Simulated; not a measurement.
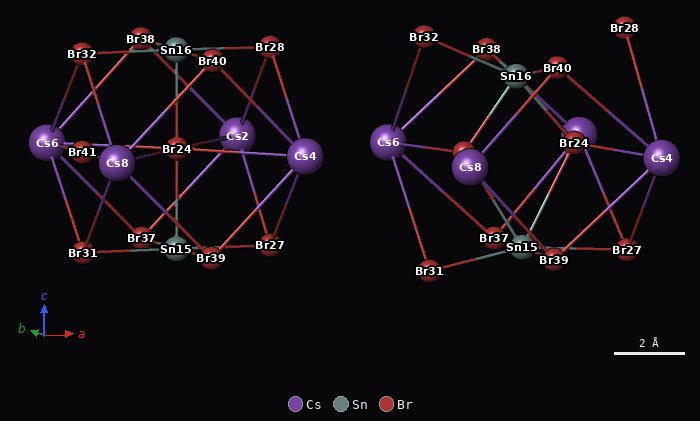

Two geometries of a defect cell of composition Cs₈Sn₈Br₂₅ (cell charge +1), drawn at one scale. One is the start of a relaxation, the other its converged end. The picture is a ball-and-stick view of the atoms within 5.0 Å of the atom that moves most (axes of the cell of the calculation (origin shifted)), seen slightly off an axis.

Method: DFT, PBEsol, PAW, plane waves. (plane-wave cutoff 420 eV; k-point mesh 1 × 1 × 1; mesh shifted by (0.25, 0.25, 0.25); collinear spin; atoms relaxed in a fixed cell; force threshold 0.03 eV/Å; at most 80 steps)

**Which geometry has the lower energy?**

The right one is the relaxed one. The atoms of the start lie slightly off their symmetric places, so part of the fall in energy undoes that. Over 19 accepted moves (22 points after the start) the energy falls by 2.746 eV per cell of the calculation. The largest force component goes from 2.5 to 0.014 eV/Å. The line search rejected the trial steps at points 10, 15, 20 of the run. The largest move is that of Br24, 1.48 Å along +a. Largest moves by element: Br 1.48 Å, Sn 0.82 Å, Cs 0.49 Å. The cell stays as it was. Near-neighbour distances that change, for instance: Cs8–Br24 4.117 → 5.665 Å, Cs6–Br24 4.086 → 5.516 Å, Sn16–Br41 4.043 → 2.686 Å, Cs8–Br31 4.070 → 4.850 Å. New bonds form, among them: Sn16–Br41 (4.04 → 2.69 Å). Bonds break, among them: Cs6–Br24 (4.09 → 5.52 Å), Cs8–Br24 (4.12 → 5.66 Å). Bond angles that change, for instance: Br24–Sn16–Br32 90.3° → 156.0°, Cs2–Br24–Cs4 89.9° → 131.4°, Cs6–Br41–Cs8 178.7° → 144.2°. The program noted that the starting moments weren't kept.

Limits of the set-up: the cell is charged, on a uniform background, and energies carry no finite-size correction.

Timing: the PBEsol relaxation behind this (41 atoms in its input) took 16 s on one NVIDIA GB200 GPU, with 8 threads of Arm Neoverse V2. The command was `dft run in.yaml --threads 8 --pin off --max-ram 118750MiB --runs-dir r --events-out ev --progress --plain --backend cuda --devices 0, --max-vram 170GiB`. The host was shared, so the time is rough. The program was a development build.
